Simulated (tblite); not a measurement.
# Run report: C$_{6}$H$_{9}$AlFN, geometry relaxation

System: C$_{6}$H$_{9}$AlFN, SMILES F[CH2][AlH2-][n+]1ccccc1.
Method: GFN2-xTB geometry optimisation, gas phase (tblite 0.8.0).

It belongs to a series of runs on one base structure; here: H on Al replaced by CH2F.

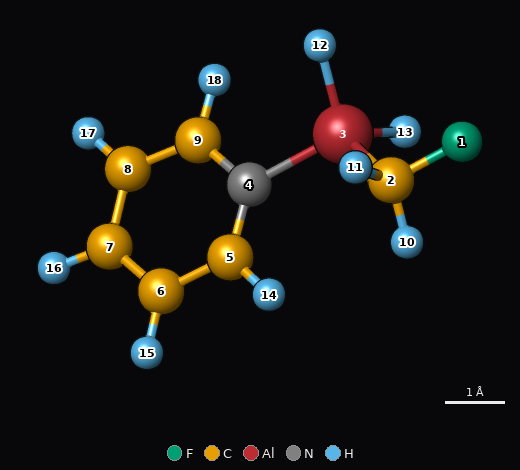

**Figure 1.** The starting structure (ball-and-stick view, seen at a tilt; atoms are numbered from 1 in the order of the input). Sticks mark near contacts. Bond lengths as drawn: Al–C 1.98 Å, Al–H 1.61 Å, Al–N 1.90 Å, C–C 1.38 to 1.39 Å, C–F 1.39 Å, C–H 1.08 to 1.11 Å and C–N 1.32 to 1.37 Å.

### Key numbers

- outcome: converged
- total energy: −711.9797 eV
- hardware: 1 CPU thread, shared host
- wall time: 1.6 s
- peak memory: 0.18 GiB

### Input
```
{"job": {"kind": "relax", "xc": "GFN2-xTB", "basis": "xTB"}, "charge": 0, "multiplicity": 1}
F     -4.246400    -0.281300    -0.450700
C     -3.041900     0.390000    -0.258700
Al    -1.604200    -0.957000    -0.421900
N      0.157500    -0.238800    -0.369100
C      0.480600     0.997600    -0.680200
C      1.788400     1.468400    -0.626100
C      2.788600     0.609500    -0.208600
C      2.466400    -0.699000     0.145400
C      1.146500    -1.085100     0.049200
H     -3.021400     1.160900    -1.049000
H     -3.076200     0.799500     0.770100
H     -1.735500    -1.956200     0.830800
H     -1.805800    -1.829800    -1.757400
H     -0.264500     1.699600    -1.021400
H      2.028600     2.516000    -0.899100
H      3.829900     0.899800    -0.116700
H      3.238900    -1.382500     0.474000
H      0.861600    -2.105000     0.313000
```

The first line tells a small driver script what to run in tblite; the rest is the geometry in Å.

Launched with:
```bash
OMP_NUM_THREADS=1 python <driver script> task.json out
```

### What the program printed
```
step      E/eV     max force
  0    -711.18291    2.733
  1    -711.36859    1.952
  2    -711.52706    0.821
  3    -711.58883    0.655
  4    -711.63429    0.556
  5    -711.66732    0.460
  6    -711.68736    0.376
  7    -711.69925    0.251
  8    -711.70849    0.223
  9    -711.71893    0.285
 10    -711.73130    0.329
 11    -711.74540    0.329
 12    -711.76336    0.324
 13    -711.78438    0.442
 14    -711.80403    0.461
 15    -711.81944    0.355
 16    -711.83228    0.340
 17    -711.84740    0.341
 18    -711.86540    0.549
 19    -711.88405    0.592
 20    -711.89862    0.416
 21    -711.90797    0.234
 22    -711.91634    0.360
 23    -711.92339    0.233
 24    -711.92806    0.137
 25    -711.92988    0.115
 26    -711.93086    0.056
 27    -711.93127    0.055
 28    -711.93164    0.050
 29    -711.93214    0.058
 30    -711.93272    0.070
 31    -711.93326    0.054
 32    -711.93376    0.053
 33    -711.93435    0.065
 34    -711.93515    0.081
 35    -711.93615    0.099
 36    -711.93727    0.104
 37    -711.93859    0.095
 38    -711.94020    0.101
 39    -711.94191    0.090
 40    -711.94327    0.077
 41    -711.94417    0.055
 42    -711.94489    0.073
 43    -711.94558    0.067
 44    -711.94619    0.063
 45    -711.94675    0.053
 46    -711.94737    0.070
 47    -711.94820    0.090
 48    -711.94920    0.085
 49    -711.95008    0.087
 50    -711.95067    0.055
 51    -711.95114    0.068
 52    -711.95162    0.068
 53    -711.95212    0.065
 54    -711.95256    0.063
 55    -711.95293    0.047
 56    -711.95330    0.055
 57    -711.95377    0.082
 58    -711.95443    0.110
 59    -711.95526    0.105
 60    -711.95613    0.077
 61    -711.95690    0.063
 62    -711.95759    0.090
 63    -711.95836    0.107
 64    -711.95941    0.090
 65    -711.96040    0.069
 66    -711.96114    0.051
 67    -711.96163    0.062
 68    -711.96213    0.062
 69    -711.96271    0.051
 70    -711.96329    0.051
 71    -711.96366    0.042
 72    -711.96388    0.042
 73    -711.96411    0.040
 74    -711.96449    0.050
 75    -711.96510    0.072
 76    -711.96595    0.087
 77    -711.96700    0.085
 78    -711.96811    0.082
 79    -711.96908    0.065
 80    -711.96978    0.059
 81    -711.97032    0.057
 82    -711.97085    0.052
 83    -711.97134    0.046
 84    -711.97170    0.036
 85    -711.97193    0.035
 86    -711.97209    0.027
 87    -711.97227    0.032
 88    -711.97246    0.034
 89    -711.97266    0.044
 90    -711.97290    0.042
 91    -711.97317    0.039
 92    -711.97340    0.036
 93    -711.97353    0.033
 94    -711.97361    0.029
 95    -711.97371    0.023
 96    -711.97386    0.025
 97    -711.97405    0.027
 98    -711.97422    0.034
 99    -711.97437    0.033
100    -711.97453    0.031
101    -711.97477    0.036
102    -711.97506    0.039
103    -711.97534    0.042
104    -711.97560    0.038
105    -711.97591    0.039
106    -711.97631    0.038
107    -711.97676    0.043
108    -711.97721    0.055
109    -711.97764    0.061
110    -711.97805    0.057
111    -711.97837    0.055
112    -711.97860    0.037
113    -711.97878    0.030
114    -711.97894    0.033
115    -711.97907    0.035
116    -711.97925    0.025
117    -711.97935    0.016
118    -711.97940    0.018
119    -711.97944    0.021
120    -711.97948    0.019
121    -711.97951    0.014
122    -711.97955    0.016
123    -711.97959    0.017
124    -711.97963    0.018
125    -711.97967    0.015
126    -711.97969    0.010
```

### Trajectory as extended XYZ (Å, eV, eV/Å), 6 of the 127 frames kept, from step=0 to step=126
```
18
Properties=species:S:1:pos:R:3:forces:R:3 step=0 energy=-711.18291
F    -4.2464   -0.2813   -0.4507    0.0440  -0.1390   0.0550
C    -3.0419    0.3900   -0.2587    0.5080   0.4170  -0.0110
Al   -1.6042   -0.9570   -0.4219   -1.4900  -2.2840  -0.1730
N     0.1575   -0.2388   -0.3691    1.5040  -0.9090   0.5650
C     0.4806    0.9976   -0.6802    0.7520   0.7300  -0.2470
C     1.7884    1.4684   -0.6261    0.4050   0.6770  -0.0900
C     2.7886    0.6095   -0.2086    0.4290  -0.1460   0.2080
C     2.4664   -0.6990    0.1454   -0.2610   0.1880  -0.1460
C     1.1465   -1.0851    0.0492   -0.7160   0.2810  -0.2420
H    -3.0214    1.1609   -1.0490   -0.3490   0.4400   0.4370
H    -3.0762    0.7995    0.7701   -0.3700   0.4430  -0.3810
H    -1.7355   -1.9562    0.8308    0.4830   0.3320  -0.0360
H    -1.8058   -1.8298   -1.7574    0.5500   0.4380   0.1440
H    -0.2645    1.6996   -1.0214   -0.4960  -0.2700   0.0460
H     2.0286    2.5160   -0.8991   -0.2620  -0.8680   0.2060
H     3.8299    0.8998   -0.1167   -0.2120   0.2380  -0.1500
H     3.2389   -1.3825    0.4740   -0.2030   0.0410  -0.0300
H     0.8616   -2.1050    0.3130   -0.3140   0.3930  -0.1560
18
Properties=species:S:1:pos:R:3:forces:R:3 step=25 energy=-711.92988
F    -3.6278   -0.6020   -0.4537   -0.0060  -0.0440   0.0030
C    -2.8290    0.6322   -0.2170    0.0020  -0.0370  -0.0100
Al   -1.7206   -1.0443   -0.4031   -0.0350   0.0110  -0.0280
N     0.1218   -0.2551   -0.3472    0.0740   0.0520  -0.0140
C     0.4495    0.9833   -0.6831    0.0080   0.0360  -0.0110
C     1.7522    1.4476   -0.6316    0.0000  -0.0200   0.0070
C     2.7464    0.5782   -0.2045   -0.0070   0.0020  -0.0020
C     2.3967   -0.7252    0.1232    0.0320   0.0130   0.0070
C     1.0669   -1.0970    0.0312    0.1130  -0.0170   0.0080
H    -3.1815    1.3077   -1.0035   -0.0430   0.0020   0.0010
H    -3.2238    0.9973    0.7367   -0.0320   0.0250  -0.0090
H    -1.6335   -1.9274    0.8832   -0.0130  -0.0090   0.0240
H    -1.5587   -1.7439   -1.7941    0.0030   0.0260   0.0220
H    -0.3780    1.6051   -0.9939   -0.0040   0.0280   0.0120
H     1.9707    2.4666   -0.9115    0.0500  -0.0350   0.0200
H     3.7743    0.9042   -0.1251   -0.0620  -0.0010  -0.0290
H     3.1469   -1.4288    0.4510   -0.0500  -0.0080  -0.0160
H     0.7187   -2.0923    0.2666   -0.0320  -0.0250   0.0150
18
Properties=species:S:1:pos:R:3:forces:R:3 step=50 energy=-711.95067
F    -3.6365   -0.7414   -0.3931   -0.0080  -0.0080  -0.0130
C    -2.9723    0.5846   -0.2646    0.0200   0.0110  -0.0090
Al   -1.7049   -0.9803   -0.3772   -0.0130   0.0020   0.0530
N     0.1348   -0.1693   -0.2861    0.0220   0.0380   0.0180
C     0.5064    1.0575   -0.6173    0.0150   0.0350   0.0020
C     1.8330    1.4534   -0.6096    0.0190   0.0110  -0.0300
C     2.8004    0.5339   -0.2341   -0.0100  -0.0200  -0.0290
C     2.4024   -0.7552    0.0922    0.0020  -0.0240  -0.0300
C     1.0548   -1.0608    0.0439    0.0000   0.0040  -0.0010
H    -3.4070    1.1545   -1.0924    0.0160  -0.0020  -0.0250
H    -3.3999    0.9831    0.6618    0.0150  -0.0160   0.0080
H    -1.5927   -1.8514    0.9190   -0.0080  -0.0120   0.0070
H    -1.4709   -1.6515   -1.7685    0.0070  -0.0290  -0.0140
H    -0.2958    1.7284   -0.8918   -0.0230  -0.0050   0.0140
H     2.1051    2.4555   -0.8984   -0.0090   0.0360   0.0260
H     3.8438    0.8124   -0.2061   -0.0250  -0.0100   0.0020
H     3.1266   -1.5049    0.3680   -0.0110  -0.0120   0.0230
H     0.6638   -2.0421    0.2778   -0.0070   0.0010  -0.0010
18
Properties=species:S:1:pos:R:3:forces:R:3 step=76 energy=-711.96595
F    -3.6063   -0.8247   -0.4475    0.0540   0.0420  -0.0030
C    -2.9882    0.5332   -0.3401   -0.0700  -0.0320  -0.0270
Al   -1.6753   -0.9900   -0.3005   -0.0110   0.0040   0.0860
N     0.1105   -0.0531   -0.2027    0.0080  -0.0230  -0.0420
C     0.5264    1.1685   -0.4980   -0.0080  -0.0090  -0.0020
C     1.8732    1.4879   -0.5688   -0.0130   0.0090   0.0340
C     2.8060    0.4968   -0.3016   -0.0140  -0.0150  -0.0590
C     2.3577   -0.7812    0.0039    0.0020  -0.0070  -0.0260
C     0.9954   -1.0074    0.0258    0.0020  -0.0110   0.0530
H    -3.3932    1.0466   -1.2176    0.0020   0.0210  -0.0170
H    -3.4836    0.9509    0.5425    0.0060   0.0040  -0.0030
H    -1.5972   -1.7836    1.0491    0.0160   0.0190   0.0100
H    -1.3295   -1.7682   -1.6130    0.0010  -0.0080  -0.0320
H    -0.2569    1.8901   -0.6833    0.0140   0.0250   0.0020
H     2.1839    2.4888   -0.8248   -0.0080  -0.0100   0.0120
H     3.8639    0.7078   -0.3497   -0.0080   0.0210   0.0260
H     3.0485   -1.5834    0.2082    0.0180   0.0060   0.0000
H     0.5558   -1.9725    0.2419    0.0090  -0.0360  -0.0120
18
Properties=species:S:1:pos:R:3:forces:R:3 step=101 energy=-711.97477
F    -3.5965   -0.8265   -0.4678   -0.0040  -0.0040   0.0010
C    -2.9952    0.5378   -0.3984    0.0030  -0.0010  -0.0050
Al   -1.6791   -0.9806   -0.2358    0.0050   0.0170   0.0180
N     0.1159   -0.0693   -0.2015   -0.0150  -0.0150  -0.0070
C     0.5194    1.1676   -0.4429    0.0070  -0.0120   0.0210
C     1.8636    1.4973   -0.5101   -0.0030   0.0210  -0.0100
C     2.8032    0.4953   -0.3241   -0.0030   0.0040  -0.0120
C     2.3672   -0.7974   -0.0676   -0.0080   0.0080   0.0040
C     1.0065   -1.0291   -0.0171   -0.0210   0.0050   0.0000
H    -3.3550    1.0107   -1.3185   -0.0050  -0.0180  -0.0050
H    -3.5375    0.9928    0.4369    0.0210   0.0150   0.0020
H    -1.5718   -1.6532    1.1748   -0.0100  -0.0150   0.0010
H    -1.3536   -1.8584   -1.4951    0.0020   0.0030   0.0050
H    -0.2684    1.8960   -0.5808    0.0190  -0.0130   0.0000
H     2.1678    2.5130   -0.7063   -0.0040   0.0080  -0.0110
H     3.8587    0.7122   -0.3843    0.0130   0.0240   0.0190
H     3.0714   -1.5983    0.0858    0.0010  -0.0360   0.0020
H     0.5747   -2.0036    0.1766    0.0030   0.0090  -0.0220
18
Properties=species:S:1:pos:R:3:forces:R:3 step=126 energy=-711.97969
F    -3.6104   -0.8019   -0.3120    0.0020   0.0000  -0.0040
C    -2.9736    0.5399   -0.4606   -0.0030   0.0030   0.0020
Al   -1.6834   -0.9860   -0.1999    0.0000  -0.0020  -0.0020
N     0.1150   -0.0866   -0.2313   -0.0020   0.0000   0.0020
C     0.5102    1.1626   -0.4143   -0.0020  -0.0020  -0.0030
C     1.8513    1.5072   -0.4584    0.0010   0.0020   0.0020
C     2.7981    0.5061   -0.3046    0.0000  -0.0040  -0.0020
C     2.3711   -0.8011   -0.1105   -0.0030   0.0040   0.0030
C     1.0116   -1.0461   -0.0824   -0.0050   0.0010  -0.0040
H    -3.3648    0.8875   -1.4229   -0.0030  -0.0040   0.0050
H    -3.4625    1.1270    0.3240    0.0040  -0.0030  -0.0010
H    -1.5407   -1.6092    1.2306    0.0020   0.0040   0.0000
H    -1.4091   -1.9173   -1.4318   -0.0050  -0.0050   0.0010
H    -0.2828    1.8886   -0.5278   -0.0010   0.0050  -0.0020
H     2.1456    2.5332   -0.6110    0.0060   0.0020   0.0000
H     3.8518    0.7389   -0.3374    0.0030  -0.0010   0.0050
H     3.0790   -1.6052    0.0136   -0.0060   0.0000  -0.0010
H     0.5848   -2.0313    0.0602    0.0100   0.0000  -0.0010
```

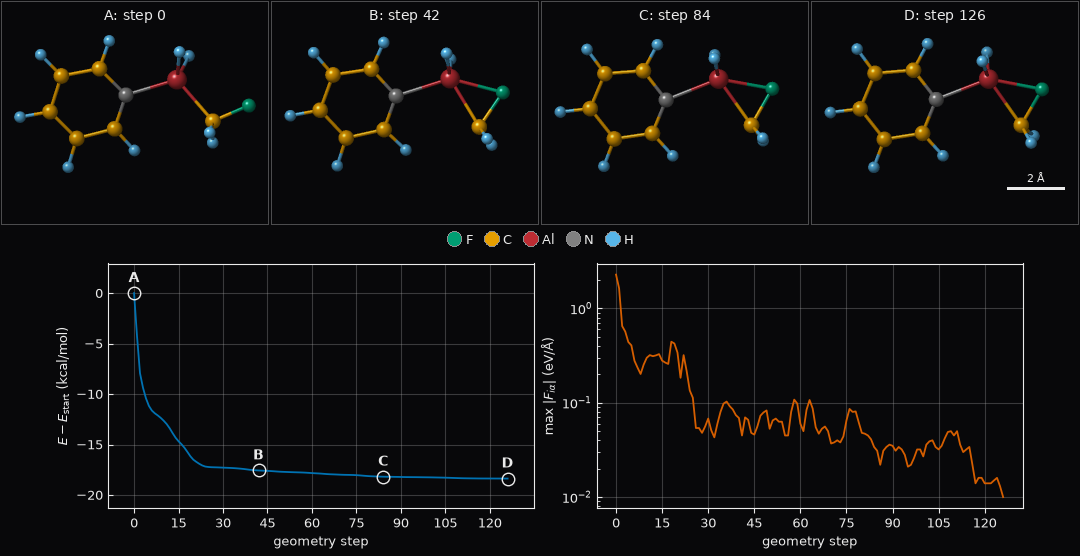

**Figure 2.** Frames of the relaxation (ball-and-stick view, seen at an oblique angle) above the curves, on which the letters mark them (steps are counted from 0).

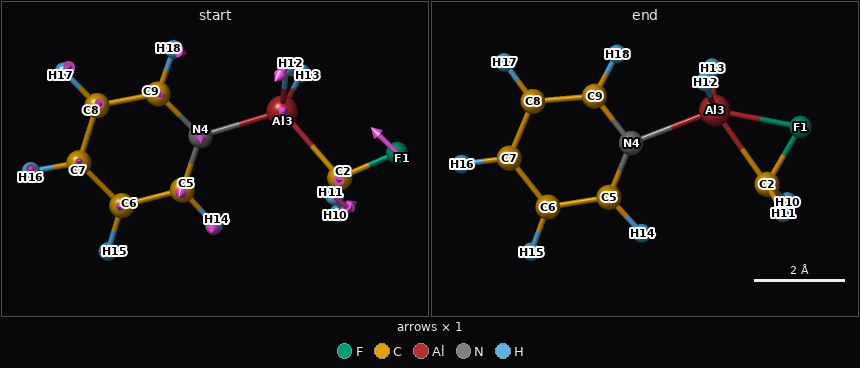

**Figure 3.** Before (left) and after (right) the relaxation, at one scale (ball-and-stick view, seen at an oblique angle). The pink arrows give the displacements, at true length. The atom that moves furthest after the best rigid fit is F1 (0.83 Å). Largest moves by element: F 0.83 Å, H 0.70 Å, C 0.32 Å, Al 0.23 Å, N 0.21 Å. Among the contacts that change: F1–Al3 2.727 → 1.939 Å, Al3–N4 1.903 → 2.011 Å, F1–C2 1.392 → 1.493 Å, N4–C9 1.367 → 1.322 Å. New bonds form: F1–Al3 (2.73 → 1.94 Å). Among the angles that change: F1–C2–Al3 106.8° → 65.1°, Al3–C2–H11 110.6° → 126.8°, N4–Al3–H13 110.1° → 95.6°. Over 126 geometry steps the energy falls by 18.4 kcal/mol. Largest force component: 2.3 eV/Å at the start, 0.01 eV/Å at the end. (Atoms are counted from 1 in the order of the input.)

Hardware used: one thread of Arm Neoverse N1. The machine was shared with other jobs.
